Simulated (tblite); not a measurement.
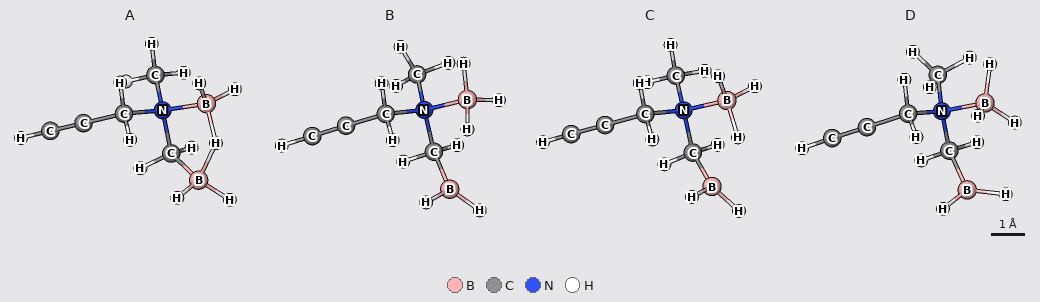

4 geometries from one relaxation of C5H13B2N, in shuffled order. Style: ball-and-stick. Shown face on.

These are results of GFN2-xTB geometry optimisation, gas phase in tblite, not measurements. 

Question: Put them in the order of the run, from the start to the converged end.

Answer: D, B, C, A. They are steps 0, 24, 36, 108, at +150.0 kJ/mol, +51.3 kJ/mol, +26.3 kJ/mol relative to the last. The energy falls by 150.0 kJ/mol in 108 geometry steps. The atom that moves furthest after the best rigid fit is an H atom (1.25 Å). Largest moves by element: H 1.25 Å, B 0.61 Å, C 0.34 Å, N 0.04 Å. Among the contacts that change: B–H 2.919 → 1.408 Å, B–B 2.783 → 2.365 Å, B–H 1.207 → 1.270 Å, C–N 1.415 → 1.474 Å. New bonds form: B–H (2.92 → 1.41 Å). Among the angles between lasting bonds that change: B–C–N 112.3° → 103.3°, B–N–C 106.0° → 113.2°, C–N–C 116.2° → 109.8°. Groups turn about B–N by about 60°, C–N by about 45°. Cost: 0.61 s on 1 thread of Arm Neoverse V2 (shared host).
